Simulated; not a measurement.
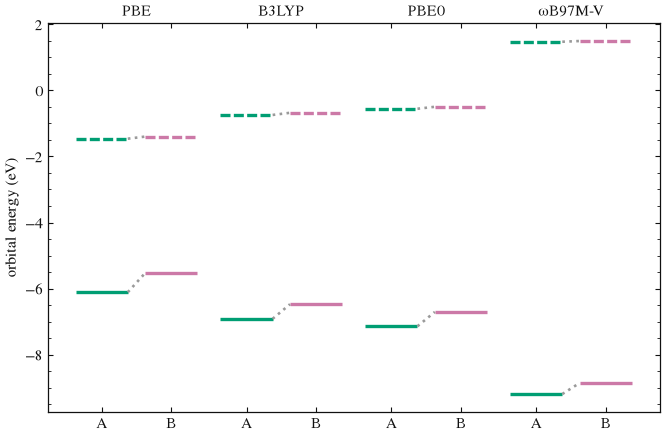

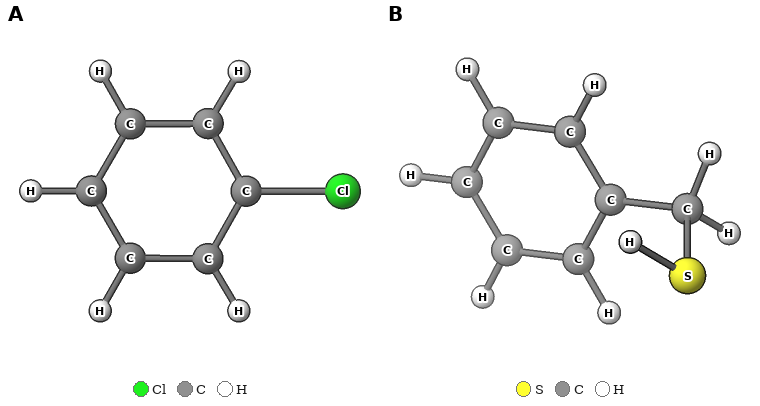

One change: A, C₆H₅Cl (SMILES Clc1ccccc1), becomes B, C₇H₈S (SMILES SCc1ccccc1). Cl on C is replaced by CH₃S (bound through C). HOMO (solid) and LUMO (dashed) computed in def2-TZVPP at PBE0-D4/def2-TZVP geometries, both minima by their frequencies, gas phase. Empty levels above zero depend strongly on the basis.

### What does the change do to HOMO and LUMO?

PBE: the HOMO rises by 0.58 eV, the LUMO rises by 0.06 eV, and the separation goes from 4.65 to 4.13 eV. B3LYP: the HOMO rises by 0.44 eV, the LUMO rises by 0.07 eV, and the separation goes from 6.17 to 5.80 eV. PBE0: the HOMO rises by 0.44 eV, the LUMO rises by 0.06 eV, and the separation goes from 6.59 to 6.21 eV. ωB97M-V: the HOMO rises by 0.34 eV, the LUMO rises by 0.02 eV, and the separation goes from 10.67 to 10.35 eV.

### Do the functionals agree on the effect?

They agree on the direction for both levels; the HOMO shift lies between 0.34 and 0.58 eV and the LUMO shift between 0.02 and 0.07 eV, while the separations themselves differ by up to 6.2 eV between functionals.

Caveats: one conformer of each flexible molecule.
